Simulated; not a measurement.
## BaTe (model cell, started as zinc blende): phonon inputs changed

Wanted: the effect of changed and faulty phonon settings on BaTe (model cell, started as zinc blende).

Method: DFT PBEsol, scalar-relativistic, plane waves, norm-conserving pseudopotentials.

The structure was built from a prototype and need not be the compound's stable phase.

## (1) Set-up

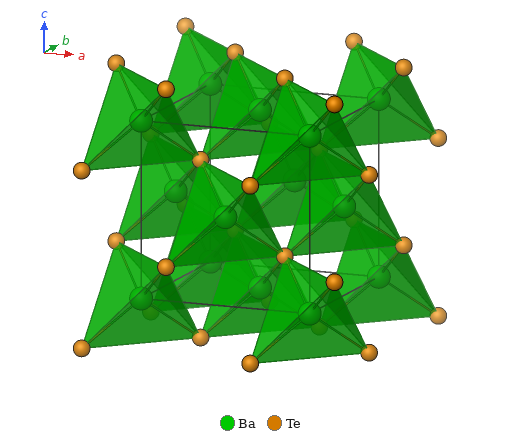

The cell as given, slightly off an axis (barium green, tellurium orange). This picture shows the conventional cell, with its axes. Some periodic images of atoms are drawn too.

## (2) Zone-centre response

The cell comes from relaxations at this level that are not shown. The zone centre comes first: it holds the modes that light can see, as far as symmetry allows. The response to a homogeneous field gives the Born charges and the dielectric tensor, and its change with displacement the Raman tensors.

Input file input.yaml:

```yaml
crystal:
  lattice:
    - [0.0, 3.8525925626, 3.8525925626]
    - [3.8525925626, 0.0, 3.8525925626]
    - [3.8525925626, 3.8525925626, 0.0]
  atoms:
    - { symbol: Ba, position: [0.0, 0.0, 0.0] }
    - { symbol: Te, position: [0.25, 0.25, 0.25] }
kpoints:
  mp_grid: { grid: [6, 6, 6] }
hamiltonian:
  xc: pbesol
  pseudopotentials: { kind: nc }
scf:
  occupations: { method: fixed }
output:
  eigenvalues: true
phonons:
  method: dfpt
  dielectric: true
  rigid_motions: translations
  raman: true
```

Run with:

```bash
$ dft run input.yaml --threads 4 --pin off --max-ram 7168MiB --backend cpu --events-out ev --progress --plain --runs-dir out
```

Numbers of over 12 decimals in the logs are rounded to 6 here.

Output:

```text
Engine: dft, x86_64-unknown-linux-gnu
Pseudopotentials: kind: nc
Pseudopotential: Ba, nc, valence charge 10, recommended cutoff 770 eV (normal), Ba.nc.paw (PseudoDojo's, or run here from an input of PseudoDojo's: the run reads no file of this project's for it)
Pseudopotential: Te, nc, valence charge 16, recommended cutoff 1120 eV (normal), Te.nc.paw (PseudoDojo's, or run here from an input of PseudoDojo's: the run reads no file of this project's for it)
Functional definition: PBEsol
  exchange = pbesol_x
  correlation = pbesol_c
Crystal: 2 atoms, lattice volume = 114.364 Å³
Basis set: ecut = 1120 eV, 9721 PW (Γ), exchange–correlation on 120×120×120 points (8 copies of the dense FFT grid, shifted against one another)
Bands: 17, of which v1, the nominal top of the filled ones, is band 13 counted from 1 (12 counted from 0)
Symmetry: 24 space group operations
k-points: 46 of 216 (irreducible under 4 space group operations, time reversal used)
Non-local potential: Ba, projectors of the file, l = 0: 2, l = 1: 2, l = 2: 2, l = 3: 2
Non-local potential: Te, projectors of the file, l = 0: 3, l = 1: 2, l = 2: 2, l = 3: 2
Initial density: superposition of atomic densities (chi_scale 0.1, normalization cell, long waves kept (reshape's long-wave potential 0.00 eV rms))
Initial wavefunctions: pseudopotential atomic-orbital guess
Functional: x = pbesol(κ = 0.804, μ = 0.123457), c = pbesol(β = 0.046)
SCF iter   1: F=—  HF=-3612.103000 eV  |F-HF|=—  |Δ(HF+E_count)|=         —  Δρ=2.86e-2  dr2=1.80e0  ethr=3.10e-3  ⟨swp⟩=7.6  Hψ=4188  notcnv=0  defer=81
preconditioner: auto → none  [insulator: Δε(μ)=2.218 eV  Ē_g=6.045 eV  n_scr=14 (ndim 8)  ℏωp=9.8 eV  f_vac=0.012  ε∞_Penn≈3.6]
SCF iter   2: F=—  HF=-3611.451512 eV  |F-HF|=—  |Δ(HF+E_count)|=   6.51e-1  Δρ=8.95e-3  dr2=2.11e-1  ethr=3.10e-3  ⟨swp⟩=4.6  Hψ=2163  notcnv=0  defer=75
SCF iter   3: F=—  HF=-3611.419161 eV  |F-HF|=—  |Δ(HF+E_count)|=   3.24e-2  Δρ=3.98e-3  dr2=2.21e-2  ethr=8.12e-4  ⟨swp⟩=2.3  Hψ=1051  notcnv=0  defer=82
SCF iter   4: F=—  HF=-3611.423807 eV  |F-HF|=—  |Δ(HF+E_count)|=   4.65e-3  Δρ=1.06e-3  dr2=1.09e-3  ethr=8.50e-5  ⟨swp⟩=3.4  Hψ=1447  notcnv=0  defer=84
SCF iter   5: F=—  HF=-3611.424884 eV  |F-HF|=—  |Δ(HF+E_count)|=   1.08e-3  Δρ=1.13e-4  dr2=1.26e-5  ethr=4.19e-6  ⟨swp⟩=4.4  Hψ=1458  notcnv=0  defer=83
SCF iter   6: F=—  HF=-3611.424922 eV  |F-HF|=—  |Δ(HF+E_count)|=   3.87e-5  Δρ=2.99e-5  dr2=4.28e-7  ethr=4.83e-8  ⟨swp⟩=2.7  Hψ=1384  notcnv=0  defer=80
SCF iter   7: F=—  HF=-3611.424713 eV  |F-HF|=—  |Δ(HF+E_count)|=   2.10e-4  Δρ=4.26e-6  dr2=1.76e-8  ethr=1.65e-9  ⟨swp⟩=2.8  Hψ=1456  notcnv=0  defer=79
SCF iter   8: F=—  HF=-3611.424713 eV  |F-HF|=—  |Δ(HF+E_count)|=   2.24e-8  Δρ=2.13e-6  dr2=2.88e-9  ethr=6.76e-11  ⟨swp⟩=2.3  Hψ=1405  notcnv=0  defer=79
SCF iter   9: F=-3611.424713 eV  HF=-3611.424713 eV  |F-HF|=7.59e-11  |Δ(HF+E_count)|=   1.17e-9  Δρ=4.10e-7  dr2=9.99e-11  ethr=1.00e-12  ⟨swp⟩=21.1  Hψ=11234  notcnv=0
SCF 1 converged in 9 iterations: F = -3611.424713 eV  dr2 = 9.99e-11
NSCF: frozen V_eff on 2 k-points
DFPT response loops at Γ: preconditioner auto → none (the input reference at scf.mixing.eps_inf says where Resta's filter doesn't serve); β = 0.50; Broyden in place of MSR1
── the response to a field inside a basis, on 6×6×6 k-points: an SCF that follows is theirs, and a resumed run solves both again ──
Bands: 14, of which v1, the nominal top of the filled ones, is band 13 counted from 1 (12 counted from 0)
k-points: 28
Initial density: handed on by an earlier stage of this run
Initial wavefunctions: pseudopotential atomic-orbital guess (no wavefunctions were taken with the density)
Eigensolver: Dense (28 Hₖ)
SCF iter   1: F=—  HF=-3611.420129 eV  |F-HF|=—  |Δ(HF+E_count)|=         —  Δρ=5.23e-5  dr2=4.59e-7  ethr=1.00e-1
preconditioner: auto → none  [insulator: Δε(μ)=2.637 eV  Ē_g=9.820 eV  n_scr=14 (ndim 8)  ℏωp=13.0 eV  f_vac=0.203  ε∞_Penn≈2.8]
SCF iter   2: F=—  HF=-3611.420131 eV  |F-HF|=—  |Δ(HF+E_count)|=   1.34e-6  Δρ=2.48e-5  dr2=8.92e-8  ethr=1.77e-9
SCF iter   3: F=—  HF=-3611.420131 eV  |F-HF|=—  |Δ(HF+E_count)|=   4.95e-7  Δρ=2.39e-6  dr2=1.56e-9  ethr=3.43e-10
SCF iter   4: F=—  HF=-3611.420131 eV  |F-HF|=—  |Δ(HF+E_count)|=   6.15e-9  Δρ=4.53e-7  dr2=5.81e-10  ethr=6.00e-12
SCF iter   5: F=-3611.420131 eV  HF=-3611.420131 eV  |F-HF|=1.73e-11  |Δ(HF+E_count)|=  9.78e-11  Δρ=1.21e-7  dr2=5.40e-12  ethr=2.24e-12
SCF 1 converged in 5 iterations: F = -3611.420131 eV  dr2 = 5.40e-12
DFPT response loops at Γ: mixed as the last ones told, above
DFPT response loops at Γ: mixed as the last ones told, above
SCF converged after 9 iterations
Free energy (F): -3611.424713 eV
Harris-Foulkes:  -3611.424713 eV  (|F-HF|=7.59e-11)
Internal energy: -3611.424713 eV  (E = F + TS)
E sigma→0 (E₀):  -3611.424713 eV
Fermi energy:    3.351434 eV
--- Per-component energies (eV) ---
  E_band       = -401.414957
  E_kinetic    = 1723.595628
  E_local      = -3188.386522  (includes V_loc(G=0)·N_el)
  E_nonlocal   = -697.237221
  E_hartree    = 1155.403878
  E_xc         = -839.853377
  E_vxc        = -550.195048  (∫ρ·V_xc dr)
  E_ewald      = -1764.947098
  E_smearing   = -0.000000  (= −TS)
  E_closure    = -0.000000  (closes the sum)
  Σ components = -3611.424713   (vs F -3611.424713, Δ=0.00e0)
--- Band table (eV; the first three rows and the last of 46) ---
  k-point 0: bands = [... 9 lower, -5.4859, 2.8536, 2.8536, 2.8536, 5.8556, 7.5249, 7.5249, 9.3851]
  k-point 1: bands = [... 9 lower, -5.3974, 2.7132, 2.9079, 2.9079, 6.4050, 7.3882, 7.3882, 9.1587]
  k-point 2: bands = [... 9 lower, -5.2322, 2.5960, 3.0098, 3.0098, 7.2255, 7.4299, 7.4299, 8.3677]
  k-point 45: bands = [... 9 lower, -5.0700, 2.7021, 2.8623, 3.2601, 6.4057, 7.2009, 7.8987, 8.8933]
--- Phonons (Γ-DFPT): 2 representative perturbations + reference, on 46 of 216 k-points (Σ response iterations 7) ---
  k mesh reduced under 4 symmetry operations, with k and −k counted as one. Each operation leaves every solved perturbation unchanged. A smaller set is not considered because the run solves the response to a homogeneous field
  ASR residual: 1.410e-3 → 0.000e0 eV/Å²; symmetrization residual: 1.690e-5 eV/Å²
  ASR residual per site (eV/Å²): 1.28e-4 1.41e-3
  Γ frequencies (cm⁻¹): 0.00 0.00 0.00 110.12 110.12 110.12
  ε∞ (high-frequency dielectric tensor):
        4.076910     0.000000    -0.000000
        0.000000     4.076910     0.000000
       -0.000000     0.000000     4.076910
  ε⁰ (static dielectric tensor: ions relaxed, cell fixed):
        6.317214    -0.000000     0.000000
       -0.000000     6.317214    -0.000000
        0.000000    -0.000000     6.317214
  ε⁰ − ε∞ (ionic part):
        2.240303    -0.000000     0.000000
       -0.000000     2.240303    -0.000000
        0.000000    -0.000000     2.240303
  softest optical mode at Γ: 110.12 cm⁻¹; the repairs (sum rule, projections) moved no ω² at Γ by more than (1.79 cm⁻¹)²
  Born effective charges Z* (e; rows j = field, columns β = displacement):
    site 0:
         2.04365    0.00000    0.00000
        -0.00000    2.04365    0.00000
         0.00000    0.00000    2.04365
    site 1:
        -2.04365   -0.00000   -0.00000
         0.00000   -2.04365   -0.00000
        -0.00000   -0.00000   -2.04365
  Z* charge neutrality: 8.216e-4 e pre-enforcement
  solved inside a basis spanned on kpoints, on 6×6×6 k-points transformed towards the longest dipole: ε∞ is read to err by 1.2e-2, Z* by 1.9e-2 e (field_mesh: kpoints solves on kpoints); Z* is corrected for what the basis lacks
  Raman tensors (in the event stream and the table raman_tensors.tsv): an entry may err by 1.5e-2 Å², one of the second-order susceptibility by 1.0e-1 pm/V (basis, points and sum rule); their sum over the sites missed zero by 1.501e-4 Å² ahead of its enforcement
  optical modes at Γ without the LO–TO term, one row a degenerate level:
      ω (cm⁻¹)  modes    IR ((D/Å)²/amu)  static Raman (Å⁴/amu)  depolarisation
        110.12      3             4.3703                46.9562           0.750
  optical modes at Γ + LO–TO along q̂ = [1.0000, 0.0000, 0.0000]:
      ω (cm⁻¹)  modes    IR ((D/Å)²/amu)  static Raman (Å⁴/amu)  depolarisation
        110.12      2             2.9136                31.3041           0.750
        137.08      1             1.4568                 0.0167           0.750
  optical modes at Γ + LO–TO along q̂ = [0.0000, 1.0000, 0.0000]:
      ω (cm⁻¹)  modes    IR ((D/Å)²/amu)  static Raman (Å⁴/amu)  depolarisation
        110.12      2             2.9136                31.3041           0.750
        137.08      1             1.4568                 0.0167           0.750
  optical modes at Γ + LO–TO along q̂ = [0.0000, 0.0000, 1.0000]:
      ω (cm⁻¹)  modes    IR ((D/Å)²/amu)  static Raman (Å⁴/amu)  depolarisation
        110.12      2             2.9136                31.3041           0.750
        137.08      1             1.4568                 0.0167           0.750
```

Run time: 2.6 min. Hardware: 4 threads of Intel Xeon Platinum 8488C (Sapphire Rapids), shared host; peak memory 2.2 GiB; 9.6 min of CPU time.

This step gave:

```yaml
gap_on_the_k_mesh: 2.504 eV
volume_per_atom: 57.18 Å³
sum_rule_residual_before_enforcement: 0.001410 eV/Å²
miss_of_the_charge_sum_rule: 8.22e-4 e
estimated_error_of_the_dielectric_tensor: 0.01170
estimated_error_of_the_born_charges: 0.01857 e
point_group: -43m
highest_optical_mode_at_the_zone_centre_no_lo_to_term: 110.1 cm⁻¹
lowest_optical_zone_centre_mode: 110.1 cm⁻¹
mean_high_frequency_dielectric_constant: 4.077
largest_born_charge_third_of_the_trace: 2.044 e
mean_static_dielectric_constant: 6.317
top_of_the_zone_centre_spectrum_with_the_field: 137.1 cm⁻¹
```

Without the LO-TO term. Patterns of degenerate modes are one choice out of their space. Modes at Γ, with each element's share of the kinetic energy:

```csv
mode,frequency (cm⁻¹),symmetry,Ba %,Te %
1,0.0,acoustic,52,48
2,0.0,acoustic,52,48
3,0.0,acoustic,52,48
4,110.1,T2,48,52
5,110.1,T2,48,52
6,110.1,T2,48,52
```

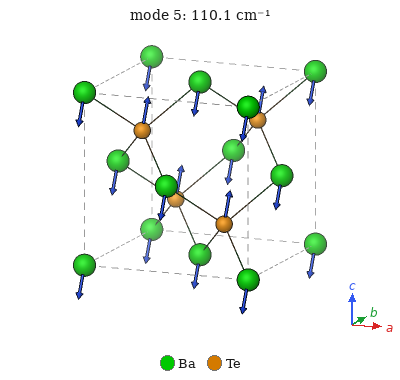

Displacement patterns of mode 5 at Γ; arrows are exaggerated. Bonds to atoms that aren't drawn are left out. Some periodic images of atoms are drawn too.

Before it was imposed, the acoustic sum rule was missed by 0.0014 eV/Å² and the charge sum rule by 8.2e-4 e. Small misses are needed for a sound result but don't prove that mesh and cutoff are converged. The lowest optical mode is real, 110 cm⁻¹.

## (3) Response at finite wavevector

Stability and thermal properties need the whole zone. Linear response on a 2×2×2 q mesh gives force constants as far as a supercell of that size would, and the tensors from the zone-centre run are typed in so that the long-range dipole term is interpolated apart.

input.yaml, the sections that differ from step 2:

```yaml
phonons:
  method: dfpt
  qmesh: [2, 2, 2]
  temperatures: { t_max: 1000, t_step: 50 }
  qpath:
    path:
      - [[0.0, 0.0, 0.0], [-0.5, -0.5, 0.0], [-0.375, -0.375, 0.25]]
      - [[-0.375, 0.0, 0.375], [0.0, 0.0, 0.0], [0.0, 0.0, 0.5], [-0.5, -0.25, 0.25], [-0.5, -0.5, 0.0]]
    npoints: 10
  non_analytic_term:
    high_frequency_dielectric_tensor: [[4.0769, 0.0, 0.0], [0.0, 4.0769, 0.0], [0.0, 0.0, 4.0769]]
    born_effective_charges:
      - { species: Ba, tensor: [[2.0436, 0.0, 0.0], [0.0, 2.0436, 0.0], [0.0, 0.0, 2.0436]] }
      - { species: Te, tensor: [[-2.0436, 0.0, 0.0], [0.0, -2.0436, 0.0], [0.0, 0.0, -2.0436]] }
    source: "zone-centre run at this cell"
# crystal, kpoints, hamiltonian, scf, output: as in step 2
```

Output:

```text
Warning: phonons: the dynamical matrix that this run interpolates holds no multipole term above the dipole-dipole one, and a site of this crystal is no centre of inversion, so its interpolated transverse optical and acoustic branches and sound speeds can stay off near Gamma, and the density of states and the thermodynamics with them. What a run solves at a wave vector of phonons.qpoints, Gamma apart, where the deck admits one, is free of this, and under fd what a larger phonons.supercell samples
[...]
Crystal: 2 atoms, lattice volume = 114.364 Å³
Basis set: ecut = 1120 eV, 9721 PW (Γ), exchange–correlation on 120×120×120 points (8 copies of the dense FFT grid, shifted against one another)
Bands: 17, of which v1, the nominal top of the filled ones, is band 13 counted from 1 (12 counted from 0)
Symmetry: 24 space group operations
k-points: 16 of 216 (time reversal used)
[...]
SCF iter   1: F=—  HF=-3612.103053 eV  |F-HF|=—  |Δ(HF+E_count)|=         —  Δρ=2.86e-2  dr2=1.80e0  ethr=3.10e-3  ⟨swp⟩=7.6  Hψ=1455  notcnv=0  defer=25
[...]
SCF iter   9: F=-3611.424713 eV  HF=-3611.424713 eV  |F-HF|=9.09e-12  |Δ(HF+E_count)|=  1.86e-10  Δρ=3.69e-8  dr2=2.09e-12  ethr=1.00e-12  ⟨swp⟩=20.9  Hψ=3392  notcnv=0
SCF 1 converged in 9 iterations: F = -3611.424713 eV  dr2 = 2.09e-12
NSCF: frozen V_eff on 16 k-points
[...]
DFPT response loops at q = (0, 0, 0) (fractional): preconditioner auto → none (the input reference at scf.mixing.eps_inf says where Resta's filter doesn't serve); β = 0.50; Broyden in place of MSR1
[...]
SCF converged after 9 iterations
Free energy (F): -3611.424713 eV
[...]
Internal energy: -3611.424713 eV  (E = F + TS)
E sigma→0 (E₀):  -3611.424713 eV
Fermi energy:    3.351431 eV
[...]
--- Band table (eV; the first three rows and the last of 16) ---
  k-point 0: bands = [... 9 lower, -5.4859, 2.8536, 2.8536, 2.8536, 5.8556, 7.5249, 7.5249, 9.3851]
  k-point 1: bands = [... 9 lower, -5.3974, 2.7132, 2.9079, 2.9079, 6.4050, 7.3882, 7.3882, 9.1587]
  k-point 2: bands = [... 9 lower, -5.2322, 2.5960, 3.0098, 3.0098, 7.2255, 7.4299, 7.4299, 8.3677]
  k-point 15: bands = [... 9 lower, -5.0437, 2.5105, 3.0461, 3.3514, 6.2102, 7.1478, 8.1654, 8.4978]
--- Phonons (Γ-DFPT): 2 representative perturbations + reference (Σ response iterations 5) ---
  ASR residual: 1.183e-4 → 0.000e0 eV/Å²; symmetrization residual: 1.129e-5 eV/Å²
  ASR residual per site (eV/Å²): 1.18e-4 2.34e-6
  Γ frequencies (cm⁻¹): 0.00 0.00 0.00 110.12 110.12 110.12
--- Phonons (arbitrary-q DFPT): 3 irreducible q on the 2×2×2 mesh ---
  q = [0.0000, 0.0000, 0.0000] (star 1, of the zone-centre solve; hermiticity 7.66e-6, symmetrization 9.63e-15): -0.00 0.00 0.00 110.12 110.12 110.12
  q = [0.0000, 0.0000, -0.5000] (star 4, 2 solved perturbations on 68 of 216 k-point pairs; hermiticity 1.07e-5, symmetrization 3.90e-7, the responses' own estimated error 4.0e-4 eV/Å²): 14.77 14.77 82.13 108.39 109.12 109.12
  q = [0.0000, -0.5000, -0.5000] (star 3, 4 solved perturbations in 152 linear systems a pass and spin channel, the states on 46 of 216 k-point pairs; hermiticity 8.55e-6, symmetrization 2.73e-7, the responses' own estimated error 4.5e-4 eV/Å²): 28.81 28.81 93.86 99.53 106.87 106.87
  sum rule: each row above includes the acoustic sum rule's correction from the zone centre's row sums; it moved no ω² by more than (0.48 cm⁻¹)²
  mesh force constants: q→R imaginary residual 1.63e-17; ASR residual 1.183e-4 → 0.000e0 eV/Å²; symmetrization residual 2.220e-15 eV/Å²
  interpolated dispersion: 63 rows × 6 modes
  density of states and harmonic sums: on the 14×14×14 q-mesh, interpolated from the force constants of a 2×2×2 supercell (with the dipole–dipole term of supplied tensors)
  largest difference from the sums on the solved wave vectors: F 7.45e-2 eV, S 1.07e-4 and C_V 3.22e-5 eV/K
  zero-point energy: 0.028083 eV/cell   skipped modes (ω ≤ 0): 3   left out of the sums: 1.82e-4 of the cell's modes: C_V's classical limit lies that fraction below 3 k_B per atom; for a crystal, a wire or a layer, F and S can be off by more, and a phonons.interpolated_qmesh denser along its periods is the remedy for the sampling
```

Elapsed: 47 s, on 4 threads; peak memory 1.8 GiB; 3 min of CPU time.

This step gave:

| Property | Result |
| --- | --- |
| sum-rule residual before enforcement | 1.18e-4 eV/Å² |
| lowest frequency on the path | 0 cm⁻¹ |
| highest frequency on the path or at a solved wavevector | 137.1 cm⁻¹ |
| mean frequency | 75.5 cm⁻¹ |
| Debye temperature (second moment) | 157 K |
| logarithmic mean frequency | 61.7 cm⁻¹ |
| lowest mode on the q mesh (acoustic modes at Γ apart) | 14.77 cm⁻¹ |
| zero-point energy per atom | 14.04 meV |
| heat capacity at 300 K | 24.60 J/(mol atoms K) |
| vibrational entropy at 300 K | 55.47 J/(mol atoms K) |

Frequencies (cm⁻¹) solved at each irreducible wavevector; negative means imaginary. Frequencies by wavevector, by row:

```csv
q in reciprocal lattice units,star,mode 1,mode 2,mode 3,mode 4,mode 5,mode 6
0 0 0,1,0,0,0,110.1,110.1,110.1
0 0 -0.5,4,14.8,14.8,82.1,108.4,109.1,109.1
0 -0.5 -0.5,3,28.8,28.8,93.9,99.5,106.9,106.9
```

Symmetry leaves 3 wavevectors to solve. The lowest mode among them, the acoustic zeros apart, lies at q = (0, 0, -0.5) and is real, 14.8 cm⁻¹.

## (4) Test: three SCF iterations

The change under test: three SCF iterations. The ground state may not be reached. Against the base run the input also has no typed dielectric and Born tensors and no q mesh.

input.yaml, the sections that differ from step 3:

```yaml
scf:
  occupations: { method: fixed }
  max_iter: 3
phonons:
  method: dfpt
# crystal, kpoints, hamiltonian, output: as in step 3
```

Output:

```text
zone centre: on kpoints.mp_grid the ground state, and the responses unless they are solved on pairs of k-points, stand on 30 of the mesh's 216 k-points, reduced under 8 symmetry operations, with k and −k counted as one. Each operation leaves every solved displacement unchanged or reverses it
Engine: dft, x86_64-unknown-linux-gnu
Pseudopotentials: kind: nc
Pseudopotential: Ba, nc, valence charge 10, recommended cutoff 770 eV (normal), Ba.nc.paw (PseudoDojo's, or run here from an input of PseudoDojo's: the run reads no file of this project's for it)
Pseudopotential: Te, nc, valence charge 16, recommended cutoff 1120 eV (normal), Te.nc.paw (PseudoDojo's, or run here from an input of PseudoDojo's: the run reads no file of this project's for it)
Functional definition: PBEsol
  exchange = pbesol_x
  correlation = pbesol_c
Crystal: 2 atoms, lattice volume = 114.364 Å³
Basis set: ecut = 1120 eV, 9721 PW (Γ), exchange–correlation on 120×120×120 points (8 copies of the dense FFT grid, shifted against one another)
Bands: 17, of which v1, the nominal top of the filled ones, is band 13 counted from 1 (12 counted from 0)
Symmetry: 24 space group operations
k-points: 30 of 216 (irreducible under 8 space group operations, time reversal used)
Non-local potential: Ba, projectors of the file, l = 0: 2, l = 1: 2, l = 2: 2, l = 3: 2
Non-local potential: Te, projectors of the file, l = 0: 3, l = 1: 2, l = 2: 2, l = 3: 2
Initial density: superposition of atomic densities (chi_scale 0.1, normalization cell, long waves kept (reshape's long-wave potential 0.00 eV rms))
Initial wavefunctions: pseudopotential atomic-orbital guess
Functional: x = pbesol(κ = 0.804, μ = 0.123457), c = pbesol(β = 0.046)
SCF iter   1: F=—  HF=-3612.116055 eV  |F-HF|=—  |Δ(HF+E_count)|=         —  Δρ=2.90e-2  dr2=1.84e0  ethr=3.10e-3  ⟨swp⟩=20.5  Hψ=10499  notcnv=0
preconditioner: auto → none  [insulator: Δε(μ)=2.220 eV  Ē_g=6.043 eV  n_scr=14 (ndim 8)  ℏωp=9.8 eV  f_vac=0.012  ε∞_Penn≈3.6]
SCF iter   2: F=—  HF=-3611.455720 eV  |F-HF|=—  |Δ(HF+E_count)|=   6.60e-1  Δρ=8.98e-3  dr2=2.19e-1  ethr=3.10e-3  ⟨swp⟩=18.1  Hψ=6003  notcnv=0
SCF iter   3: F=—  HF=-3611.419478 eV  |F-HF|=—  |Δ(HF+E_count)|=   3.62e-2  Δρ=4.12e-3  dr2=2.38e-2  ethr=8.41e-4  ⟨swp⟩=11.7  Hψ=4572  notcnv=0
Error: did not converge after 3 iterations: dr2 = 2.38e-2 (threshold 1.00e-10), under the density mixer `msr1`, which `scf.mixing.algorithm: auto` chose by the deck's other keys (type `scf.mixing.algorithm: msr1` to keep it); at k-index 29, counted from 0 in this SCF's own list of k-points, the highest band that the last eigensolve's fill by count filled, 3.277431 eV, and the lowest that it left empty, 6.032719 eV, l [...]
```

Wall time 5.4 s (4 threads); peak memory 0.67 GiB.

The run stopped without converging, so none of its numbers is a property of the system.

The program's message: “did not converge after 3 iterations: dr2 = 2.38e-2 (threshold 1.00e-10), under the density mixer `msr1`, which `scf.mixing.algorithm: auto` chose by the deck's other keys (type `scf.mixing.algorithm: …”

The fault put into the input: too few SCF iterations.

[end of part 1 of 2]

[Logs are printed without paths, hosts, clocks, repeated set-up lines and the standing remarks that a program may print on its own settings, such as how far it seeks lower states.]

[Hosts, paths, dates, database ids (printed as entryN), source tags and the programs' standing remarks are cut or masked in the printed files.]
